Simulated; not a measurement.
## Molecular dynamics of SiPH6F (part 1 of 4)

System: SiPH6F.
Method: RKS PBE/def2-SVP.

It belongs to a series of runs on one base structure; here: dynamics from the highest image of the converged band. Figures and captions count atoms from 1; the log counts them from 0 in places.

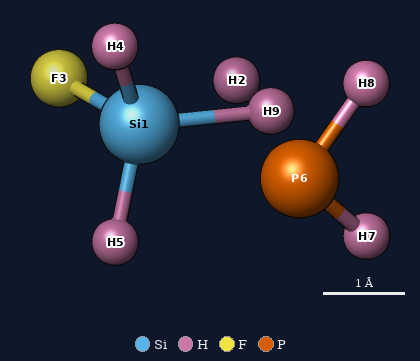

The starting structure (ball-and-stick view, seen at a tilt; atoms are numbered from 1 in the order of the input). Bond lengths as drawn: F–Si 1.66 Å, H–P 1.44 Å and H–Si 1.49 to 1.68 Å.

Input file
```yaml
crystal:
  periodic: [false, false, false]
  atoms:
    - { symbol: Si, position_ang: [-0.212219, 0.045551, -0.074169] }
    - { symbol: H, position_ang: [0.065077, -0.533431, 1.553035] }
    - { symbol: F, position_ang: [1.448357, -0.02078, -0.085502] }
    - { symbol: H, position_ang: [-0.431198, 1.51869, -0.177417] }
    - { symbol: H, position_ang: [-0.538575, -1.021911, -1.065554] }
    - { symbol: P, position_ang: [-2.662021, -0.07367, 0.564347] }
    - { symbol: H, position_ang: [-2.778498, -1.387662, 1.149129] }
    - { symbol: H, position_ang: [-2.69573, 0.595351, 1.842378] }
    - { symbol: H, position_ang: [-0.896995, -0.434242, 1.383753] }
basis:
  gaussian: { orbitals: def2-SVP }
hamiltonian:
  xc: pbe
md:
  timestep: 0.5
  n_steps: 200
  ensemble: nve
  temperature: 300.0
  initial_velocities: maxwell_boltzmann
  seed: 10564
```

Command:
```bash
dft run input.yaml --threads 2 --pin off --max-ram 3072MiB --backend cpu --events-out ev --progress --plain --runs-dir out
```

The program's output
```
Engine: dft, aarch64-unknown-linux-gnu
Functional definition: PBE
  parameter kappa = 0.804
  parameter beta = 0.06672455060314922
  exchange = pbe_x(kappa = kappa, mu = beta*pi^2/3)
  correlation = pbe_c(beta = beta)
899 factors; their error is unknown
mean field evaluation 1: about -19958.6219 eV, gradient 3.2e1 eV
mean field evaluation 2: about -19952.1473 eV, gradient 7.3e1 eV
mean field evaluation 4: about -19960.5576 eV, gradient 3.0e0 eV
mean field evaluation 8: about -19960.5370 eV, gradient 1.1e-1 eV
mean field evaluation 16: about -19960.5370 eV, gradient 8.7e-6 eV
mean field -19960.53698771 eV, -733.5362045603 hartree, gradient 8.7e-6 eV, S^2 0.000000; 0 other end points of the search recorded, 0 dependent functions left out
the calculation of the forces begins
reference -19960.53701815 eV, -733.5362056789 hartree; 22, 22 occupied and 58, 58 virtual orbitals, 899 factors
md step     0: t =     0.00 fs  T =   300.0 K  F+E_penalty+E_count = -19960.53698771 eV  E_kin = 0.271446 eV  conserved = -19960.26554171 eV  (25 SCF iters)
these checks for a lower state are left out or cut short: starts, cluster_reference, orbital_swaps, neighbouring_geometries, increment
899 factors; their error is unknown
mean field -19960.53426983 eV, -733.5361046802 hartree, gradient 1.1e-5 eV, S^2 0.000000; 0 other end points of the search recorded, 0 dependent functions left out
the calculation of the forces begins
reference -19960.53430027 eV, -733.5361057989 hartree; 22, 22 occupied and 58, 58 virtual orbitals, 899 factors
md step     1: t =     0.50 fs  T =   297.0 K  F+E_penalty+E_count = -19960.53426983 eV  E_kin = 0.268752 eV  conserved = -19960.26551744 eV  (28 SCF iters)
[... from here on the SCF iterations and repeated set-up lines of each step are left out, up to the last step ...]
md step     2: t =     1.00 fs  T =   288.6 K  F+E_penalty+E_count = -19960.52657841 eV  E_kin = 0.261122 eV  conserved = -19960.26545662 eV  (29 SCF iters)
md step     3: t =     1.50 fs  T =   275.7 K  F+E_penalty+E_count = -19960.51485027 eV  E_kin = 0.249482 eV  conserved = -19960.26536812 eV  (29 SCF iters)
md step     4: t =     2.00 fs  T =   259.9 K  F+E_penalty+E_count = -19960.50045355 eV  E_kin = 0.235186 eV  conserved = -19960.26526716 eV  (29 SCF iters)
md step     5: t =     2.50 fs  T =   242.9 K  F+E_penalty+E_count = -19960.48495000 eV  E_kin = 0.219777 eV  conserved = -19960.26517264 eV  (29 SCF iters)
md step     6: t =     3.00 fs  T =   226.2 K  F+E_penalty+E_count = -19960.46980467 eV  E_kin = 0.204703 eV  conserved = -19960.26510185 eV  (29 SCF iters)
md step     7: t =     3.50 fs  T =   211.1 K  F+E_penalty+E_count = -19960.45611640 eV  E_kin = 0.191050 eV  conserved = -19960.26506676 eV  (29 SCF iters)
md step     8: t =     4.00 fs  T =   198.2 K  F+E_penalty+E_count = -19960.44443769 eV  E_kin = 0.179368 eV  conserved = -19960.26506954 eV  (29 SCF iters)
md step     9: t =     4.50 fs  T =   187.5 K  F+E_penalty+E_count = -19960.43473693 eV  E_kin = 0.169634 eV  conserved = -19960.26510305 eV  (29 SCF iters)
md step    10: t =     5.00 fs  T =   178.3 K  F+E_penalty+E_count = -19960.42650549 eV  E_kin = 0.161352 eV  conserved = -19960.26515337 eV  (29 SCF iters)
md step    11: t =     5.50 fs  T =   169.9 K  F+E_penalty+E_count = -19960.41897083 eV  E_kin = 0.153767 eV  conserved = -19960.26520372 eV  (29 SCF iters)
md step    12: t =     6.00 fs  T =   161.5 K  F+E_penalty+E_count = -19960.41135058 eV  E_kin = 0.146111 eV  conserved = -19960.26523990 eV  (29 SCF iters)
md step    13: t =     6.50 fs  T =   152.3 K  F+E_penalty+E_count = -19960.40307563 eV  E_kin = 0.137823 eV  conserved = -19960.26525281 eV  (29 SCF iters)
md step    14: t =     7.00 fs  T =   142.2 K  F+E_penalty+E_count = -19960.39393535 eV  E_kin = 0.128696 eV  conserved = -19960.26523966 eV  (29 SCF iters)
md step    15: t =     7.50 fs  T =   131.4 K  F+E_penalty+E_count = -19960.38412490 eV  E_kin = 0.118921 eV  conserved = -19960.26520344 eV  (29 SCF iters)
md step    16: t =     8.00 fs  T =   120.5 K  F+E_penalty+E_count = -19960.37420337 eV  E_kin = 0.109052 eV  conserved = -19960.26515174 eV  (29 SCF iters)
md step    17: t =     8.50 fs  T =   110.4 K  F+E_penalty+E_count = -19960.36498433 eV  E_kin = 0.099892 eV  conserved = -19960.26509260 eV  (26 SCF iters)
md step    18: t =     9.00 fs  T =   102.1 K  F+E_penalty+E_count = -19960.35739763 eV  E_kin = 0.092361 eV  conserved = -19960.26503614 eV  (30 SCF iters)
md step    19: t =     9.50 fs  T =    96.5 K  F+E_penalty+E_count = -19960.35233806 eV  E_kin = 0.087348 eV  conserved = -19960.26499016 eV  (28 SCF iters)
md step    20: t =    10.00 fs  T =    94.6 K  F+E_penalty+E_count = -19960.35053365 eV  E_kin = 0.085572 eV  conserved = -19960.26496150 eV  (28 SCF iters)
md step    21: t =    10.50 fs  T =    96.7 K  F+E_penalty+E_count = -19960.35243915 eV  E_kin = 0.087485 eV  conserved = -19960.26495443 eV  (28 SCF iters)
md step    22: t =    11.00 fs  T =   103.0 K  F+E_penalty+E_count = -19960.35816701 eV  E_kin = 0.093196 eV  conserved = -19960.26497074 eV  (28 SCF iters)
md step    23: t =    11.50 fs  T =   113.2 K  F+E_penalty+E_count = -19960.36745906 eV  E_kin = 0.102449 eV  conserved = -19960.26500980 eV  (28 SCF iters)
md step    24: t =    12.00 fs  T =   126.7 K  F+E_penalty+E_count = -19960.37969960 eV  E_kin = 0.114632 eV  conserved = -19960.26506777 eV  (27 SCF iters)
md step    25: t =    12.50 fs  T =   142.4 K  F+E_penalty+E_count = -19960.39397292 eV  E_kin = 0.128834 eV  conserved = -19960.26513857 eV  (29 SCF iters)
md step    26: t =    13.00 fs  T =   159.1 K  F+E_penalty+E_count = -19960.40916123 eV  E_kin = 0.143946 eV  conserved = -19960.26521475 eV  (29 SCF iters)
md step    27: t =    13.50 fs  T =   175.5 K  F+E_penalty+E_count = -19960.42407419 eV  E_kin = 0.158788 eV  conserved = -19960.26528603 eV  (29 SCF iters)
md step    28: t =    14.00 fs  T =   190.4 K  F+E_penalty+E_count = -19960.43760545 eV  E_kin = 0.172263 eV  conserved = -19960.26534257 eV  (29 SCF iters)
md step    29: t =    14.50 fs  T =   202.8 K  F+E_penalty+E_count = -19960.44888835 eV  E_kin = 0.183513 eV  conserved = -19960.26537507 eV  (29 SCF iters)
md step    30: t =    15.00 fs  T =   212.3 K  F+E_penalty+E_count = -19960.45743185 eV  E_kin = 0.192052 eV  conserved = -19960.26537948 eV  (29 SCF iters)
md step    31: t =    15.50 fs  T =   218.7 K  F+E_penalty+E_count = -19960.46319466 eV  E_kin = 0.197839 eV  conserved = -19960.26535522 eV  (28 SCF iters)
md step    32: t =    16.00 fs  T =   222.4 K  F+E_penalty+E_count = -19960.46658218 eV  E_kin = 0.201274 eV  conserved = -19960.26530853 eV  (28 SCF iters)
md step    33: t =    16.50 fs  T =   224.5 K  F+E_penalty+E_count = -19960.46834409 eV  E_kin = 0.203093 eV  conserved = -19960.26525119 eV  (28 SCF iters)
md step    34: t =    17.00 fs  T =   225.7 K  F+E_penalty+E_count = -19960.46938765 eV  E_kin = 0.204189 eV  conserved = -19960.26519838 eV  (28 SCF iters)
md step    35: t =    17.50 fs  T =   227.0 K  F+E_penalty+E_count = -19960.47054413 eV  E_kin = 0.205380 eV  conserved = -19960.26516421 eV  (29 SCF iters)
md step    36: t =    18.00 fs  T =   229.0 K  F+E_penalty+E_count = -19960.47235042 eV  E_kin = 0.207192 eV  conserved = -19960.26515820 eV  (27 SCF iters)
md step    37: t =    18.50 fs  T =   231.8 K  F+E_penalty+E_count = -19960.47490552 eV  E_kin = 0.209724 eV  conserved = -19960.26518153 eV  (30 SCF iters)
md step    38: t =    19.00 fs  T =   235.0 K  F+E_penalty+E_count = -19960.47784856 eV  E_kin = 0.212621 eV  conserved = -19960.26522773 eV  (29 SCF iters)
md step    39: t =    19.50 fs  T =   237.8 K  F+E_penalty+E_count = -19960.48046113 eV  E_kin = 0.215177 eV  conserved = -19960.26528406 eV  (29 SCF iters)
md step    40: t =    20.00 fs  T =   239.3 K  F+E_penalty+E_count = -19960.48186582 eV  E_kin = 0.216531 eV  conserved = -19960.26533507 eV  (28 SCF iters)
md step    41: t =    20.50 fs  T =   238.6 K  F+E_penalty+E_count = -19960.48126475 eV  E_kin = 0.215898 eV  conserved = -19960.26536700 eV  (28 SCF iters)
md step    42: t =    21.00 fs  T =   235.2 K  F+E_penalty+E_count = -19960.47815567 eV  E_kin = 0.212785 eV  conserved = -19960.26537043 eV  (29 SCF iters)
md step    43: t =    21.50 fs  T =   228.9 K  F+E_penalty+E_count = -19960.47247983 eV  E_kin = 0.207138 eV  conserved = -19960.26534211 eV  (28 SCF iters)
md step    44: t =    22.00 fs  T =   220.4 K  F+E_penalty+E_count = -19960.46467661 eV  E_kin = 0.199392 eV  conserved = -19960.26528449 eV  (28 SCF iters)
md step    45: t =    22.50 fs  T =   210.5 K  F+E_penalty+E_count = -19960.45564778 eV  E_kin = 0.190443 eV  conserved = -19960.26520476 eV  (28 SCF iters)
md step    46: t =    23.00 fs  T =   200.6 K  F+E_penalty+E_count = -19960.44664975 eV  E_kin = 0.181537 eV  conserved = -19960.26511314 eV  (28 SCF iters)
md step    47: t =    23.50 fs  T =   192.4 K  F+E_penalty+E_count = -19960.43913997 eV  E_kin = 0.174121 eV  conserved = -19960.26501912 eV  (29 SCF iters)
md step    48: t =    24.00 fs  T =   187.5 K  F+E_penalty+E_count = -19960.43461264 eV  E_kin = 0.169679 eV  conserved = -19960.26493323 eV  (28 SCF iters)
md step    49: t =    24.50 fs  T =   187.4 K  F+E_penalty+E_count = -19960.43443660 eV  E_kin = 0.169572 eV  conserved = -19960.26486471 eV  (28 SCF iters)
md step    50: t =    25.00 fs  T =   193.3 K  F+E_penalty+E_count = -19960.43971686 eV  E_kin = 0.174897 eV  conserved = -19960.26482022 eV  (28 SCF iters)
md step    51: t =    25.50 fs  T =   206.0 K  F+E_penalty+E_count = -19960.45118882 eV  E_kin = 0.186384 eV  conserved = -19960.26480454 eV  (29 SCF iters)
md step    52: t =    26.00 fs  T =   225.8 K  F+E_penalty+E_count = -19960.46914529 eV  E_kin = 0.204325 eV  conserved = -19960.26482076 eV  (28 SCF iters)
md step    53: t =    26.50 fs  T =   252.6 K  F+E_penalty+E_count = -19960.49339571 eV  E_kin = 0.228525 eV  conserved = -19960.26487074 eV  (29 SCF iters)
md step    54: t =    27.00 fs  T =   285.5 K  F+E_penalty+E_count = -19960.52325164 eV  E_kin = 0.258297 eV  conserved = -19960.26495498 eV  (28 SCF iters)
md step    55: t =    27.50 fs  T =   323.2 K  F+E_penalty+E_count = -19960.55753274 eV  E_kin = 0.292459 eV  conserved = -19960.26507354 eV  (27 SCF iters)
md step    56: t =    28.00 fs  T =   364.0 K  F+E_penalty+E_count = -19960.59458513 eV  E_kin = 0.329358 eV  conserved = -19960.26522668 eV  (28 SCF iters)
md step    57: t =    28.50 fs  T =   405.5 K  F+E_penalty+E_count = -19960.63230758 eV  E_kin = 0.366894 eV  conserved = -19960.26541404 eV  (27 SCF iters)
md step    58: t =    29.00 fs  T =   444.9 K  F+E_penalty+E_count = -19960.66819451 eV  E_kin = 0.402563 eV  conserved = -19960.26563159 eV  (27 SCF iters)
md step    59: t =    29.50 fs  T =   479.2 K  F+E_penalty+E_count = -19960.69943185 eV  E_kin = 0.433562 eV  conserved = -19960.26586984 eV  (27 SCF iters)
md step    60: t =    30.00 fs  T =   505.1 K  F+E_penalty+E_count = -19960.72309984 eV  E_kin = 0.456998 eV  conserved = -19960.26610191 eV  (27 SCF iters)
md step    61: t =    30.50 fs  T =   519.8 K  F+E_penalty+E_count = -19960.73660888 eV  E_kin = 0.470332 eV  conserved = -19960.26627720 eV  (27 SCF iters)
md step    62: t =    31.00 fs  T =   521.8 K  F+E_penalty+E_count = -19960.73847979 eV  E_kin = 0.472162 eV  conserved = -19960.26631771 eV  (27 SCF iters)
md step    63: t =    31.50 fs  T =   512.1 K  F+E_penalty+E_count = -19960.72947030 eV  E_kin = 0.463332 eV  conserved = -19960.26613822 eV  (27 SCF iters)
md step    64: t =    32.00 fs  T =   495.2 K  F+E_penalty+E_count = -19960.71372835 eV  E_kin = 0.448033 eV  conserved = -19960.26569547 eV  (27 SCF iters)
md step    65: t =    32.50 fs  T =   479.8 K  F+E_penalty+E_count = -19960.69923137 eV  E_kin = 0.434174 eV  conserved = -19960.26505773 eV  (27 SCF iters)
md step    66: t =    33.00 fs  T =   477.6 K  F+E_penalty+E_count = -19960.69653887 eV  E_kin = 0.432099 eV  conserved = -19960.26443950 eV  (27 SCF iters)
md step    67: t =    33.50 fs  T =   498.8 K  F+E_penalty+E_count = -19960.71546220 eV  E_kin = 0.451330 eV  conserved = -19960.26413217 eV  (28 SCF iters)
md step    68: t =    34.00 fs  T =   548.6 K  F+E_penalty+E_count = -19960.76075915 eV  E_kin = 0.496429 eV  conserved = -19960.26432989 eV  (27 SCF iters)
md step    69: t =    34.50 fs  T =   623.7 K  F+E_penalty+E_count = -19960.82932414 eV  E_kin = 0.564335 eV  conserved = -19960.26498919 eV  (28 SCF iters)
md step    70: t =    35.00 fs  T =   712.9 K  F+E_penalty+E_count = -19960.91089214 eV  E_kin = 0.645050 eV  conserved = -19960.26584255 eV  (27 SCF iters)
md step    71: t =    35.50 fs  T =   801.8 K  F+E_penalty+E_count = -19960.99201920 eV  E_kin = 0.725455 eV  conserved = -19960.26656446 eV  (27 SCF iters)
md step    72: t =    36.00 fs  T =   877.5 K  F+E_penalty+E_count = -19961.06096994 eV  E_kin = 0.794022 eV  conserved = -19960.26694807 eV  (27 SCF iters)
md step    73: t =    36.50 fs  T =   932.8 K  F+E_penalty+E_count = -19961.11100177 eV  E_kin = 0.844047 eV  conserved = -19960.26695499 eV  (27 SCF iters)
md step    74: t =    37.00 fs  T =   966.4 K  F+E_penalty+E_count = -19961.14113322 eV  E_kin = 0.874460 eV  conserved = -19960.26667303 eV  (27 SCF iters)
md step    75: t =    37.50 fs  T =   982.2 K  F+E_penalty+E_count = -19961.15497943 eV  E_kin = 0.888745 eV  conserved = -19960.26623475 eV  (27 SCF iters)
md step    76: t =    38.00 fs  T =   987.0 K  F+E_penalty+E_count = -19961.15880425 eV  E_kin = 0.893044 eV  conserved = -19960.26576027 eV  (27 SCF iters)
md step    77: t =    38.50 fs  T =   988.4 K  F+E_penalty+E_count = -19961.15965865 eV  E_kin = 0.894322 eV  conserved = -19960.26533626 eV  (26 SCF iters)
md step    78: t =    39.00 fs  T =   993.5 K  F+E_penalty+E_count = -19961.16399465 eV  E_kin = 0.898983 eV  conserved = -19960.26501153 eV  (27 SCF iters)
md step    79: t =    39.50 fs  T =  1008.0 K  F+E_penalty+E_count = -19961.17683004 eV  E_kin = 0.912023 eV  conserved = -19960.26480703 eV  (27 SCF iters)
md step    80: t =    40.00 fs  T =  1035.2 K  F+E_penalty+E_count = -19961.20136790 eV  E_kin = 0.936647 eV  conserved = -19960.26472128 eV  (27 SCF iters)
md step    81: t =    40.50 fs  T =  1076.7 K  F+E_penalty+E_count = -19961.23896529 eV  E_kin = 0.974226 eV  conserved = -19960.26473966 eV  (27 SCF iters)
md step    82: t =    41.00 fs  T =  1132.3 K  F+E_penalty+E_count = -19961.28933072 eV  E_kin = 1.024490 eV  conserved = -19960.26484070 eV  (27 SCF iters)
md step    83: t =    41.50 fs  T =  1200.1 K  F+E_penalty+E_count = -19961.35084119 eV  E_kin = 1.085839 eV  conserved = -19960.26500237 eV  (27 SCF iters)
md step    84: t =    42.00 fs  T =  1277.2 K  F+E_penalty+E_count = -19961.42087418 eV  E_kin = 1.155665 eV  conserved = -19960.26520897 eV  (27 SCF iters)
md step    85: t =    42.50 fs  T =  1360.1 K  F+E_penalty+E_count = -19961.49607125 eV  E_kin = 1.230620 eV  conserved = -19960.26545171 eV  (27 SCF iters)
md step    86: t =    43.00 fs  T =  1444.3 K  F+E_penalty+E_count = -19961.57251442 eV  E_kin = 1.306789 eV  conserved = -19960.26572554 eV  (27 SCF iters)
md step    87: t =    43.50 fs  T =  1525.0 K  F+E_penalty+E_count = -19961.64585702 eV  E_kin = 1.379836 eV  conserved = -19960.26602132 eV  (27 SCF iters)
md step    88: t =    44.00 fs  T =  1597.2 K  F+E_penalty+E_count = -19961.71151756 eV  E_kin = 1.445202 eV  conserved = -19960.26631592 eV  (27 SCF iters)
md step    89: t =    44.50 fs  T =  1656.2 K  F+E_penalty+E_count = -19961.76508566 eV  E_kin = 1.498522 eV  conserved = -19960.26656360 eV  (27 SCF iters)
md step    90: t =    45.00 fs  T =  1698.0 K  F+E_penalty+E_count = -19961.80306797 eV  E_kin = 1.536378 eV  conserved = -19960.26668970 eV  (27 SCF iters)
md step    91: t =    45.50 fs  T =  1721.2 K  F+E_penalty+E_count = -19961.82400431 eV  E_kin = 1.557397 eV  conserved = -19960.26660761 eV  (27 SCF iters)
md step    92: t =    46.00 fs  T =  1727.9 K  F+E_penalty+E_count = -19961.82971052 eV  E_kin = 1.563453 eV  conserved = -19960.26625757 eV  (27 SCF iters)
md step    93: t =    46.50 fs  T =  1724.5 K  F+E_penalty+E_count = -19961.82605142 eV  E_kin = 1.560385 eV  conserved = -19960.26566627 eV  (27 SCF iters)
md step    94: t =    47.00 fs  T =  1721.2 K  F+E_penalty+E_count = -19961.82238964 eV  E_kin = 1.557401 eV  conserved = -19960.26498899 eV  (27 SCF iters)
md step    95: t =    47.50 fs  T =  1729.3 K  F+E_penalty+E_count = -19961.82915857 eV  E_kin = 1.564678 eV  conserved = -19960.26448047 eV  (26 SCF iters)
md step    96: t =    48.00 fs  T =  1756.9 K  F+E_penalty+E_count = -19961.85407045 eV  E_kin = 1.589701 eV  conserved = -19960.26436924 eV  (26 SCF iters)
md step    97: t =    48.50 fs  T =  1805.9 K  F+E_penalty+E_count = -19961.89876668 eV  E_kin = 1.634049 eV  conserved = -19960.26471728 eV  (25 SCF iters)
md step    98: t =    49.00 fs  T =  1870.6 K  F+E_penalty+E_count = -19961.95794113 eV  E_kin = 1.692570 eV  conserved = -19960.26537156 eV  (26 SCF iters)
md step    99: t =    49.50 fs  T =  1940.2 K  F+E_penalty+E_count = -19962.02157948 eV  E_kin = 1.755518 eV  conserved = -19960.26606111 eV  (26 SCF iters)
md step   100: t =    50.00 fs  T =  2003.1 K  F+E_penalty+E_count = -19962.07895287 eV  E_kin = 1.812401 eV  conserved = -19960.26655203 eV  (26 SCF iters)
md step   101: t =    50.50 fs  T =  2050.6 K  F+E_penalty+E_count = -19962.12216932 eV  E_kin = 1.855431 eV  conserved = -19960.26673803 eV  (26 SCF iters)
md step   102: t =    51.00 fs  T =  2079.1 K  F+E_penalty+E_count = -19962.14788522 eV  E_kin = 1.881245 eV  conserved = -19960.26664058 eV  (26 SCF iters)
md step   103: t =    51.50 fs  T =  2089.7 K  F+E_penalty+E_count = -19962.15712016 eV  E_kin = 1.890769 eV  conserved = -19960.26635155 eV  (26 SCF iters)
md step   104: t =    52.00 fs  T =  2086.6 K  F+E_penalty+E_count = -19962.15395342 eV  E_kin = 1.887975 eV  conserved = -19960.26597861 eV  (26 SCF iters)
md step   105: t =    52.50 fs  T =  2075.9 K  F+E_penalty+E_count = -19962.14392085 eV  E_kin = 1.878313 eV  conserved = -19960.26560776 eV  (26 SCF iters)
md step   106: t =    53.00 fs  T =  2063.8 K  F+E_penalty+E_count = -19962.13265363 eV  E_kin = 1.867356 eV  conserved = -19960.26529800 eV  (26 SCF iters)
md step   107: t =    53.50 fs  T =  2055.5 K  F+E_penalty+E_count = -19962.12494637 eV  E_kin = 1.859869 eV  conserved = -19960.26507703 eV  (26 SCF iters)
```

Timing: a run of the PBE/def2-SVP dynamics calculation behind this (9 atoms in its input) needed 3.4 min of wall time on 2 threads of Arm Neoverse V1, with a peak memory of 0.16 GiB. The host was shared with other jobs. The program was a development build.
